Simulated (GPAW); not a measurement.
## The basis that the transmission of a carbon nanotube (5, 5); one C replaced by Si needs

Wanted: the zero-bias transmission of a carbon nanotube (5, 5); one C replaced by Si on a ladder of levels, with run times.

Method: GPAW LCAO, PAW setups; Landauer transmission from Green's functions with principal layers (ASE), zero bias, in GPAW 26.7.0.

### Step 1. The structure

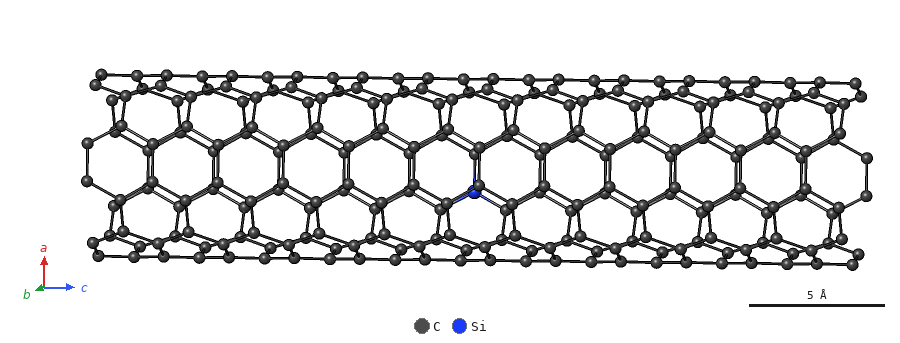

The cell as given, from the side, with the c axis across the page (carbon dark grey, silicon blue).

The cell holds 240 atoms: 239 C and 1 Si. Its edges and angles: a = 14.780 Å, b = 14.780 Å, c = 29.514 Å, α = 90.0°, β = 90.0°, γ = 90.0°. Regions: left lead, 100 atoms (100 C); channel, 40 atoms (39 C and 1 Si); right lead, 100 atoms (100 C). Vacuum lies along a and b. The structure is stacked along c, and the current runs across the ab planes.

### Step 2. Single-zeta polarised basis

One radial function a shell plus polarisation makes the matrices smaller; the question is what that costs.

Contents of run.py:

```python
import json
import numpy as np
from ase import Atoms
from ase.transport.calculators import TransportCalculator
from gpaw import GPAW, FermiDirac
from gpaw.lcao.tools import get_lcao_hamiltonian
from scipy.linalg import eigh

# The junction with lead layers at both ends, along the third cell vector
device = Atoms(
    ['C', 'C', 'C', 'C', 'C', 'C', 'C', 'C', 'C', 'C', 'C', 'C', 'C', 'C', 'C', 'C', 'C', 'C', 'C', 'C', 'C', 'C', 'C', 'C', 'C', 'C', 'C', 'C', 'C', 'C', 'C', 'C', 'C', 'C', 'C', 'C', 'C', 'C', 'C', 'C', 'C', 'C', 'C', 'C', 'C', 'C', 'C', 'C', 'C', 'C', 'C', 'C', 'C', 'C', 'C', 'C', 'C', 'C', 'C', 'C', 'C', 'C', 'C', 'C', 'C', 'C', 'C', 'C', 'C', 'C', 'C', 'C', 'C', 'C', 'C', 'C', 'C', 'C', 'C', 'C', 'C', 'C', 'C', 'C', 'C', 'C', 'C', 'C', 'C', 'C', 'C', 'C', 'C', 'C', 'C', 'C', 'C', 'C', 'C', 'C', 'C', 'C', 'C', 'C', 'C', 'C', 'C', 'C', 'C', 'C', 'C', 'C', 'C', 'Si', 'C', 'C', 'C', 'C', 'C', 'C', 'C', 'C', 'C', 'C', 'C', 'C', 'C', 'C', 'C', 'C', 'C', 'C', 'C', 'C', 'C', 'C', 'C', 'C', 'C', 'C', 'C', 'C', 'C', 'C', 'C', 'C', 'C', 'C', 'C', 'C', 'C', 'C', 'C', 'C', 'C', 'C', 'C', 'C', 'C', 'C', 'C', 'C', 'C', 'C', 'C', 'C', 'C', 'C', 'C', 'C', 'C', 'C', 'C', 'C', 'C', 'C', 'C', 'C', 'C', 'C', 'C', 'C', 'C', 'C', 'C', 'C', 'C', 'C', 'C', 'C', 'C', 'C', 'C', 'C', 'C', 'C', 'C', 'C', 'C', 'C', 'C', 'C', 'C', 'C', 'C', 'C', 'C', 'C', 'C', 'C', 'C', 'C', 'C', 'C', 'C', 'C', 'C', 'C', 'C', 'C', 'C', 'C', 'C', 'C', 'C', 'C', 'C', 'C', 'C', 'C', 'C', 'C', 'C', 'C', 'C', 'C', 'C', 'C', 'C', 'C'],
    positions=[
        [4.07408, 8.09482, 0.61488],
        [4.64743, 9.38259, 0.61488],
        [4.64743, 5.39741, 0.61488],
        [5.69500, 4.45417, 0.61488],
        [7.03565, 10.76143, 0.61488],
        [8.43757, 10.61408, 0.61488],
        [8.43757, 4.16592, 0.61488],
        [9.65835, 4.87074, 0.61488],
        [10.48692, 8.76884, 0.61488],
        [10.78000, 7.39000, 0.61488],
        [4.00000, 7.39000, 1.84463],
        [4.29308, 6.01116, 1.84463],
        [5.12165, 9.90926, 1.84463],
        [6.34243, 10.61408, 1.84463],
        [6.34243, 4.16592, 1.84463],
        [7.74435, 4.01857, 1.84463],
        [9.08500, 10.32583, 1.84463],
        [10.13257, 9.38259, 1.84463],
        [10.13257, 5.39741, 1.84463],
        [10.70592, 6.68518, 1.84463],
        [4.07408, 8.09482, 3.07439],
        [4.64743, 9.38259, 3.07439],
        [4.64743, 5.39741, 3.07439],
        [5.69500, 4.45417, 3.07439],
        [7.03565, 10.76143, 3.07439],
        [8.43757, 10.61408, 3.07439],
        [8.43757, 4.16592, 3.07439],
        [9.65835, 4.87074, 3.07439],
        [10.48692, 8.76884, 3.07439],
        [10.78000, 7.39000, 3.07439],
[... 204 atom lines left out ...]
        [6.34243, 4.16592, 28.89927],
        [7.74435, 4.01857, 28.89927],
        [9.08500, 10.32583, 28.89927],
        [10.13257, 9.38259, 28.89927],
        [10.13257, 5.39741, 28.89927],
        [10.70592, 6.68518, 28.89927]],
    cell=[[14.78, 0.0, 0.0], [0.0, 14.78, 0.0], [0.0, 0.0, 29.51415]],
    pbc=True)

# One principal layer of the lead: the first 60 atoms of the device
lead = Atoms(
    ['C', 'C', 'C', 'C', 'C', 'C', 'C', 'C', 'C', 'C', 'C', 'C', 'C', 'C', 'C', 'C', 'C', 'C', 'C', 'C', 'C', 'C', 'C', 'C', 'C', 'C', 'C', 'C', 'C', 'C', 'C', 'C', 'C', 'C', 'C', 'C', 'C', 'C', 'C', 'C', 'C', 'C', 'C', 'C', 'C', 'C', 'C', 'C', 'C', 'C', 'C', 'C', 'C', 'C', 'C', 'C', 'C', 'C', 'C', 'C'],
    positions=[
        [4.07408, 8.09482, 0.61488],
        [4.64743, 9.38259, 0.61488],
        [4.64743, 5.39741, 0.61488],
        [5.69500, 4.45417, 0.61488],
        [7.03565, 10.76143, 0.61488],
        [8.43757, 10.61408, 0.61488],
        [8.43757, 4.16592, 0.61488],
        [9.65835, 4.87074, 0.61488],
        [10.48692, 8.76884, 0.61488],
        [10.78000, 7.39000, 0.61488],
        [4.00000, 7.39000, 1.84463],
        [4.29308, 6.01116, 1.84463],
        [5.12165, 9.90926, 1.84463],
        [6.34243, 10.61408, 1.84463],
        [6.34243, 4.16592, 1.84463],
        [7.74435, 4.01857, 1.84463],
        [9.08500, 10.32583, 1.84463],
        [10.13257, 9.38259, 1.84463],
        [10.13257, 5.39741, 1.84463],
        [10.70592, 6.68518, 1.84463],
        [4.07408, 8.09482, 3.07439],
        [4.64743, 9.38259, 3.07439],
        [4.64743, 5.39741, 3.07439],
        [5.69500, 4.45417, 3.07439],
        [7.03565, 10.76143, 3.07439],
        [8.43757, 10.61408, 3.07439],
        [8.43757, 4.16592, 3.07439],
        [9.65835, 4.87074, 3.07439],
        [10.48692, 8.76884, 3.07439],
        [10.78000, 7.39000, 3.07439],
        [4.00000, 7.39000, 4.30415],
        [4.29308, 6.01116, 4.30415],
        [5.12165, 9.90926, 4.30415],
        [6.34243, 10.61408, 4.30415],
        [6.34243, 4.16592, 4.30415],
        [7.74435, 4.01857, 4.30415],
        [9.08500, 10.32583, 4.30415],
        [10.13257, 9.38259, 4.30415],
        [10.13257, 5.39741, 4.30415],
        [10.70592, 6.68518, 4.30415],
        [4.07408, 8.09482, 5.53390],
        [4.64743, 9.38259, 5.53390],
        [4.64743, 5.39741, 5.53390],
        [5.69500, 4.45417, 5.53390],
        [7.03565, 10.76143, 5.53390],
        [8.43757, 10.61408, 5.53390],
        [8.43757, 4.16592, 5.53390],
        [9.65835, 4.87074, 5.53390],
        [10.48692, 8.76884, 5.53390],
        [10.78000, 7.39000, 5.53390],
        [4.00000, 7.39000, 6.76366],
        [4.29308, 6.01116, 6.76366],
        [5.12165, 9.90926, 6.76366],
        [6.34243, 10.61408, 6.76366],
        [6.34243, 4.16592, 6.76366],
        [7.74435, 4.01857, 6.76366],
        [9.08500, 10.32583, 6.76366],
        [10.13257, 9.38259, 6.76366],
        [10.13257, 5.39741, 6.76366],
        [10.70592, 6.68518, 6.76366]],
    cell=[[14.78, 0.0, 0.0], [0.0, 14.78, 0.0], [0.0, 0.0, 7.37854]],
    pbc=True)

settings = dict(mode='lcao', basis='szp(dzp)', xc='PBE', h=0.2,
                occupations=FermiDirac(0.1), maxiter=250,
                mixer=dict(beta=0.1, nmaxold=8, weight=100.0),
                convergence=dict(density=0.0001))
energies = np.arange(-2, 2 + 1e-9, 0.05)
eta = 0.0001
n1, n2 = 1, 1
# k and -k transmit alike, so half of the mesh across the current serves
mesh = [(i, j) for i in range(n1) for j in range(n2) if (i, j) <= (-i % n1, -j % n2)]
weights = np.array([1 if (i, j) == (-i % n1, -j % n2) else 2 for i, j in mesh]) / (n1 * n2)


def ground_state(atoms, size, txt):
    atoms.calc = GPAW(kpts={'size': size, 'gamma': True}, symmetry={'tolerance': 1e-3}, txt=txt, **settings)
    atoms.get_potential_energy()
    return atoms.calc.get_fermi_level()


def blocks(atoms, fermi, points, nz, cells):
    """H - E_F S and S between cell 0 and the cells above it, at each point across the current."""
    kz = np.arange(nz) / nz
    calc = atoms.calc.fixed_density(kpts=[(*k, z) for k in points for z in kz], symmetry='off', txt=None)
    H, S = get_lcao_hamiltonian(calc)
    H = (H - fermi * S).reshape(len(H), len(points), nz, *S.shape[1:])
    S = S.reshape(H.shape[1:])
    phases = [np.exp(-2j * np.pi * kz * R) / nz for R in cells]
    return [(np.einsum('skzij,z->ksij', H, p), np.einsum('kzij,z->kij', S, p)) for p in phases]


def pair(a, b):
    return np.block([[a, b], [b.T.conj(), a]])


def count_channels(h, s, cells, nk=240):
    """Half the number of times that the lead's bands cross each energy, unfolded to its shortest repeat."""
    b = len(h) // cells
    bands = []
    for k in (np.arange(nk + 1) + 0.5) / nk:
        hk, sk = h[:b, :b].copy(), s[:b, :b].copy()
        for R in range(1, cells):
            phase, block = np.exp(2j * np.pi * k * R), slice(R * b, (R + 1) * b)
            hk += h[:b, block] * phase + (h[:b, block] * phase).T.conj()
            sk += s[:b, block] * phase + (s[:b, block] * phase).T.conj()
        w, u = eigh(sk)
        x = u[:, w > 1e-5] / w[w > 1e-5]**0.5  # drop near-dependent combinations
        bands.append(np.r_[eigh(x.T.conj() @ hk @ x, eigvals_only=True), [1e9] * (w <= 1e-5).sum()])
    below = np.array(bands)[:, :, None] < energies
    return (below[1:] != below[:-1]).sum((0, 1)) / 2


fermi_lead = ground_state(lead, (1, 1, 15), 'lead.txt')
fermi_device = ground_state(device, (1, 1, 3), 'device.txt')
T, channels, eigen, tail, misfit, shifts = [], [], [], 0.0, 0.0, []
for first in range(0, len(mesh), 1):
    points = [(i / n1, j / n2) for i, j in mesh[first:first + 1]]
    (H0k, S0k), (H1k, S1k), (H2k, _) = blocks(lead, fermi_lead, points, 5, range(3))
    [(Hk, Sk)] = blocks(device, fermi_device, points, 2, [0])
    tail = max(tail, abs(H2k).max())
    for H0, S0, H1, S1, H, S in zip(H0k, S0k, H1k, S1k, Hk, Sk):
        n = len(S0)
        # Shift the lead onto the potential of the device's first layer
        shift = ((H[:, 0, 0] - H0[:, 0, 0]) / S0[0, 0]).real.mean()
        shifts.append(shift)
        misfit = max(misfit, abs(H[:, :n, :n] - H0 - shift * S0).max())
        Tk, Ck, Ek = [], [], []
        for s in range(len(H)):
            t = s % len(H0)  # a lead without moments serves both spins
            h1, s1 = pair(H0[t] + shift * S0, H1[t] + shift * S1), pair(S0, S1)
            leads = dict(h1=h1, s1=s1, energies=energies, eta=eta, eta1=eta, eta2=eta)
            calc = TransportCalculator(h=H[s], s=S, eigenchannels=3, **leads)
            Tk.append(calc.get_transmission())
            Ek.append(np.sort(calc.eigenchannels_ne, axis=0)[::-1])
            Ck.append(count_channels(h1, s1, 6))
        T.append(Tk)
        channels.append(Ck)
        eigen.append(Ek)
T, channels = np.array(T), np.array(channels)
mean, open_channels = np.einsum('kse,k->se', T, weights), np.einsum('kse,k->se', channels, weights)

print(f'basis functions: device {len(S)}, principal layer {n}')
print(f'Fermi level: lead {fermi_lead:.4f} eV, device {fermi_device:.4f} eV; lead shifted by {np.mean(shifts):.4f} eV')
print(f'largest coupling past the next layer {tail:.2e} eV, largest misfit of the first layer {misfit:.3f} eV')
print('  E-E_F (eV)   ' + 'T (one spin)  channels')
for e, t, c in zip(energies, mean.T, open_channels.T):
    print(f'{e:10.3f}  ', *[f'{x:11.4e}' for x in t], *[f'{x:9.4f}' for x in c])

kT = 8.617333e-5 * 500
fine = np.linspace(energies[0], energies[-1], 4001)
both = np.exp(np.interp(fine, energies, np.log(np.maximum(mean.sum(0) * 2 / len(mean), 1e-30))))
fermi = lambda mu: 1 / (1 + np.exp(np.clip((fine - mu) / kT, -200, 200)))
slope = fermi(0) * (1 - fermi(0)) / kT
G = np.trapezoid(both * slope, fine) / 2
seebeck = -np.trapezoid(both * slope * fine, fine) / (2 * G * 500) * 1e6
print(f'conductance at 500 K: {G:.5g} G0 a cell; thermopower {seebeck:.4g} uV/K')
bias = [0.1, 0.2, 0.5, 1.0, 1.5, 2.0]
current = [38.74 * np.trapezoid(both * (fermi(V / 2) - fermi(-V / 2)), fine) for V in bias]
for V, I in zip(bias, current):
    print(f'current from the zero-bias T(E) at {V} V: {I:.5g} uA')
zero = abs(energies).argmin()
json.dump(dict(energies=energies.tolist(), T=mean.tolist(), channels=open_channels.tolist(), G=G, seebeck=seebeck,
               bias=bias, current=current, tail=tail, misfit=misfit, shift=np.mean(shifts), n_device=len(S), n_lead=n,
               fermi=[fermi_lead, fermi_device], energy=device.get_potential_energy(),
               moments=device.get_magnetic_moments().tolist(), mesh=mesh, weights=weights.tolist(),
               T_k=T[:, :, zero].tolist(), eigen=np.array(eigen[0]).tolist()), open('result.json', 'w'))
```

On the command line:

```
OMP_NUM_THREADS=1 OPENBLAS_NUM_THREADS=1 python run.py
```

Output:

```text
basis functions: device 2160, principal layer 540
Fermi level: lead -2.5830 eV, device -2.5465 eV; lead shifted by -0.0037 eV
largest coupling past the next layer 4.46e-15 eV, largest misfit of the first layer 0.015 eV
  E-E_F (eV)   T (one spin)  [channel counts left out]
    -2.000    4.8059e+00
    -1.950    4.8350e+00
    -1.900    4.8903e+00
    -1.850    5.3089e+00
    -1.800    5.4283e+00
    -1.750    5.4655e+00
    -1.700    5.4752e+00
    -1.650    5.4675e+00
    -1.600    5.4410e+00
    -1.550    5.3837e+00
    -1.500    5.2516e+00
    -1.450    4.5465e+00
    -1.400    1.0342e+00
    -1.350    1.7300e+00
    -1.300    1.8486e+00
    -1.250    1.8896e+00
[...]
1.650    8.5432e+00
     1.700    7.9392e+00
     1.750    8.0851e+00
     1.800    8.1729e+00
     1.850    8.2261e+00
     1.900    8.2613e+00
     1.950    8.2858e+00
     2.000    8.3031e+00
conductance at 500 K: 1.9699 G0 a cell; thermopower -0.03256 uV/K
current from the zero-bias T(E) at 0.1 V: 15.263 uA
current from the zero-bias T(E) at 0.2 V: 30.526 uA
current from the zero-bias T(E) at 0.5 V: 76.301 uA
current from the zero-bias T(E) at 1.0 V: 152.52 uA
current from the zero-bias T(E) at 1.5 V: 228.61 uA
current from the zero-bias T(E) at 2.0 V: 304.62 uA
```

Wall time 64 min (1 thread of Arm Neoverse V2, shared host); peak memory 4.7 GiB.

This step gave:

* conductance: 1.970 G₀
* largest coupling past the next principal layer: 4.46e-15 eV
* largest misfit of the first principal layer: 0.01530 eV
* shift that aligns the lead: -0.003734 eV
* basis functions of the junction: 2160
* basis functions of a principal layer: 540
* transmission at the Fermi level (one spin): 1.969

One spin. Transmission, zone mean against energy, zero at the Fermi level:

```csv
energy (eV),"transmission, zone mean"
-2.000,4.81
-1.800,5.43
-1.700,5.48
-1.600,5.44
-1.400,1.03
-1.200,1.91
-1.000,1.94
-0.800,1.95
-0.600,1.96
-0.400,1.96
-0.200,1.97
0.000,1.97
0.200,1.97
0.400,1.97
0.600,1.97
0.800,1.97
1.000,1.96
1.200,4.90
1.400,8.91
1.500,8.92
1.600,8.78
1.800,8.17
2.000,8.30
```

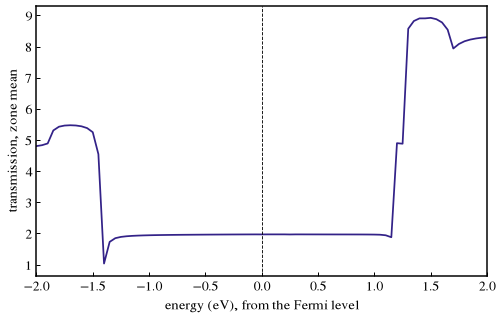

Transmission, zone mean against energy.

Not self-consistent under bias; the bias window is split evenly. The current through one cell, from the zero-bias transmission by bias:

```csv
bias (V),"current through one cell, from the zero-bias transmission (μA)"
0.100,15.3
0.200,30.5
0.500,76.3
1.000,153
1.500,229
2.000,305
```

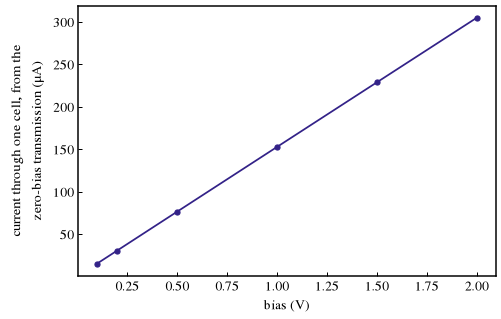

Current through one cell, from the zero-bias transmission against bias.

Transmission of the three most open eigenchannels against energy, zero at the Fermi level:

```csv
energy (eV),channel 1,channel 2,channel 3
-2.000,0.999,0.999,0.997
-1.800,0.999,0.998,0.997
-1.600,0.999,0.997,0.996
-1.400,0.998,0.0359,1.9e-5
-1.200,0.998,0.912,4.8e-11
-1.000,0.998,0.945,1.4e-12
-0.800,0.998,0.956,0
-0.600,0.998,0.962,0
-0.400,0.998,0.967,0
-0.200,0.998,0.970,0
0.000,0.998,0.971,0
0.200,0.998,0.973,0
0.400,0.997,0.973,0
0.600,0.996,0.973,0
0.800,0.994,0.974,6.4e-12
1.000,0.988,0.977,6.1e-10
1.200,0.999,0.995,0.993
1.400,0.999,0.998,0.998
1.600,0.999,0.998,0.998
1.800,0.999,0.999,0.999
2.000,0.999,0.999,0.999
```

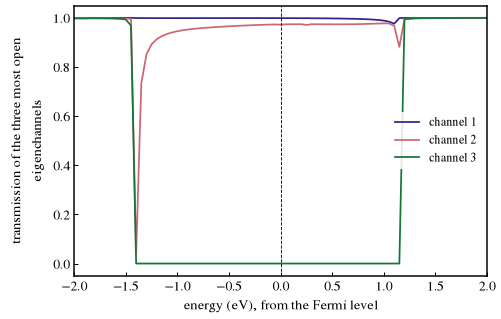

Transmission of the three most open eigenchannels, plotted against energy.

Couplings past the next layer reach 4.5e-15 eV, small enough to drop; the matrix elements of the cell's first layer differ from the bulk lead's by up to 0.015 eV. That layer keeps its own values in the calculation, and only beyond it is the lead taken as perfect.

(Part 1 of 3 ends here.)

[Logs are printed without paths, hosts, clocks, repeated set-up lines and the standing remarks that a program may print on its own settings, such as how far it seeks lower states.]

[Hosts, paths, dates, database ids (printed as entryN), source tags and the programs' standing remarks are cut or masked in the printed files.]
